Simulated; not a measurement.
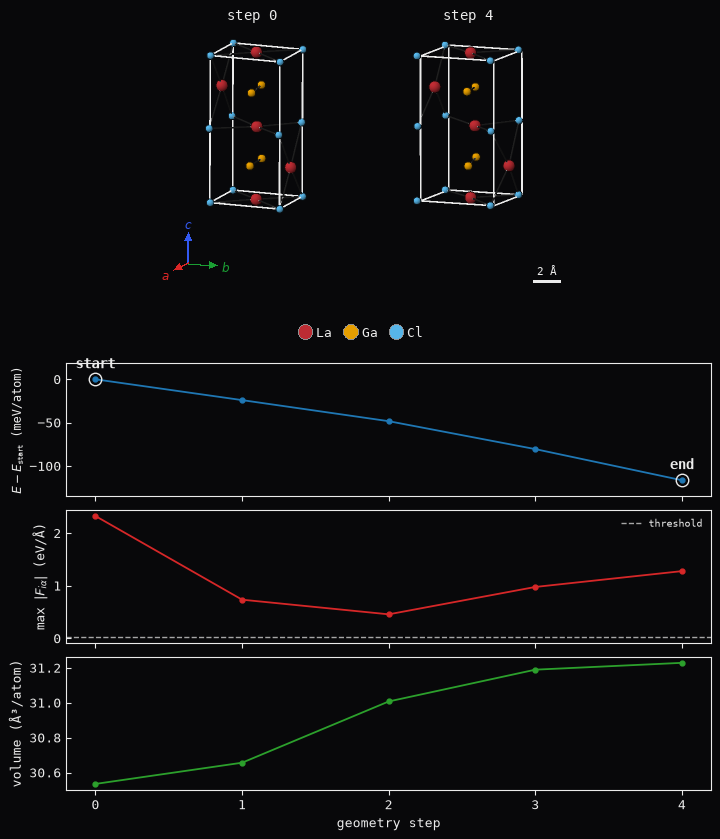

First and last geometry of a relaxation of crystalline La2Ga2Cl (a generated structure, set up in P1) (coarse preliminary run), with the history of the run. The picture is a ball-and-stick view of the cell of the calculation, seen slightly off an axis.

All numbers below come from DFT PBE, scalar-relativistic, plane waves, PAW. (plane-wave cutoff 420 eV; k-point mesh 6 × 4 × 2; occupations gaussian; smearing width 0.2 eV; no spin polarisation; cell and atoms relaxed; force threshold 0.025 eV/Å; at most 60 steps)

Q: Read the history and describe the run.

A: The run was cut off at its time limit before the relaxation converged, so the last structure is only a point on the way. The atom that moves furthest relative to the cell is a Cl atom (0.61 Å roughly along +a). By element the largest moves are Cl 0.61 Å, Ga 0.39 Å, La 0.27 Å. Cell: a 4.694 → 4.813 Å (+2.5 %), b 5.655 → 5.806 Å (+2.7 %), c 11.512 → 11.410 Å (−0.9 %), α 90.7° → 90.1°, β 90.3° → 87.4°, γ 91.9° → 101.3°. Volume +2.3 %. Some distances before and after: Cl–La 3.752 → 4.662 Å, Cl–La 3.817 → 4.551 Å, Cl–La 3.697 → 4.401 Å, Cl–La 3.511 → 2.864 Å. Among the angles between lasting bonds that change: Ga–Ga–Ga 176.5° → 154.2°, Cl–La–Cl 102.9° → 123.9°, La–Cl–La 102.9° → 123.9°. The space group stays P1 (No. 1). The energy falls by 116 meV per atom in 4 geometry steps. The largest force component goes from 2.3 to 1.3 eV/Å. Pressure: 0.87 GPa at the start and −0.12 GPa at the end.

```
step  E − E(0), meV/atom  largest force component, eV/Å  pressure, GPa  volume, Å³/atom
   0                0.00                         2.3257           0.87           30.535
   1              -23.95                         0.7363           0.56           30.657
   2              -48.24                         0.4580           0.11           31.008
   3              -80.41                         0.9782          -0.09           31.190
   4             -116.25                         1.2789          -0.12           31.229
```

The PBE cell relaxation behind this (10 atoms in its input) was stopped at its time limit after 4.8 min of wall time on one thread of Intel Xeon Platinum 8488C (Sapphire Rapids), with a peak memory of 0.8 GiB. Command: `dft run input.yaml --threads 1 --pin off --max-ram 2048MiB --backend cpu --events-out ev --progress --plain --runs-dir out`. The host was shared, and the program was a development build.
